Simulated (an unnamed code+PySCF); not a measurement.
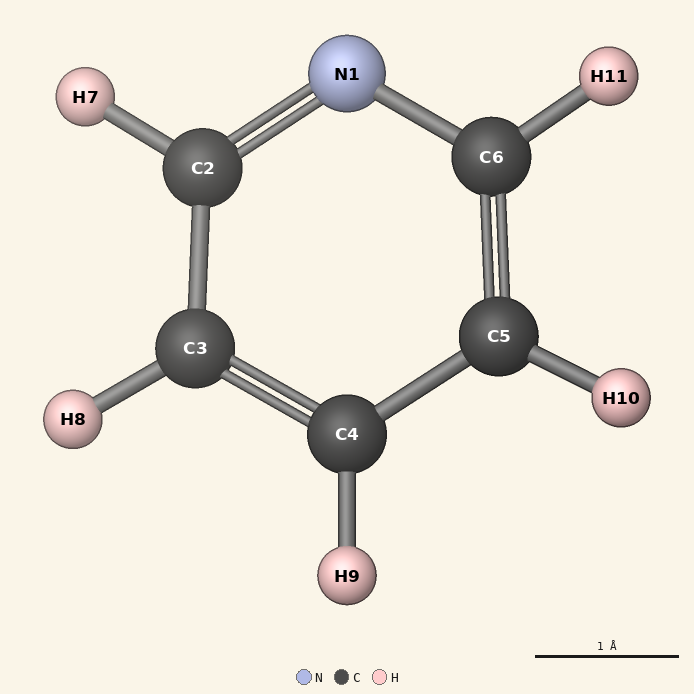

The species is neutral and a spin singlet. Geometry: a fixed input geometry, not necessarily a minimum. Basis: def2-SVP. Computed at fixed atoms with the unnamed code. R, U and RO name restricted, unrestricted and restricted open-shell orbitals; core potentials come with def2 and Stuttgart sets past Kr, some runs use density fitting (about 1 meV), and each entry rests on the lowest determinant that the runs found.

```xyz
11
charge 0, multiplicity 1
N     1.2987    0.0000    0.0000
C     0.6656    1.0477    0.0000
C    -0.6171    1.1013    0.0000
C    -1.2721    0.0000    0.0000
C    -0.6171   -1.1013    0.0000
C     0.6656   -1.0477    0.0000
H     1.2071    1.8990    0.0000
H    -1.0884    1.9889    0.0000
H    -2.2778    0.0000    0.0000
H    -1.0884   -1.9889    0.0000
H     1.2071   -1.8990    0.0000
```

Give total energies (hartree) and correlation energies for R-MP2 (6 frozen); RHF; U-MP2 (6 frozen); UHF.

```json
{"method": "UHF", "energy (Eh)": "-246.4045", "correlation (mEh)": "–"}
{"method": "RHF", "energy (Eh)": "-246.4045", "correlation (mEh)": "–"}
{"method": "U-MP2 (6 frozen)", "energy (Eh)": "-247.1872", "correlation (mEh)": "-782.7"}
{"method": "R-MP2 (6 frozen)", "energy (Eh)": "-247.1872", "correlation (mEh)": "-782.7"}
```
